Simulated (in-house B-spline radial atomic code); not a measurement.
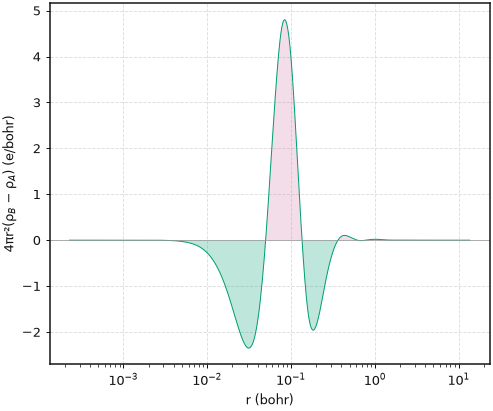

Ra²⁺ (Z = 88, 86 electrons) was computed in two configurations: [Ar] 3d9 4s2 4p6 4d10 4f14 5s2 5p6 5d10 6s2 6p6 7s1 (3d3/2: 3, 3d5/2: 6); [Ne] 3s2 3p5 3d10 4s2 4p6 4d10 4f14 5s2 5p6 5d10 6s2 6p6 7s1 (3p1/2: 2, 3p3/2: 3). Theory: Dirac-Hartree-Fock, average of configuration, Fermi nucleus, basis-set limit (computed with an in-house B-spline radial code).

The plot shows the radial density of run B less that of run A; on the logarithmic r axis, areas aren't charges.

**Assign A and B and describe the change of the density.**

A is [Ar] 3d9 4s2 4p6 4d10 4f14 5s2 5p6 5d10 6s2 6p6 7s1 (3d3/2: 3, 3d5/2: 6); B is [Ne] 3s2 3p5 3d10 4s2 4p6 4d10 4f14 5s2 5p6 5d10 6s2 6p6 7s1 (3p1/2: 2, 3p3/2: 3). B holds 0.28 electrons more than A where the difference is positive (most at r = 0.084 bohr) and 0.28 electrons fewer where it is negative (most at r = 0.031 bohr), with no net change. The energy of B less that of A is 544.2 eV.

Two timed runs behind this needed 1.6 s of wall time each, on one thread (processor not recorded).
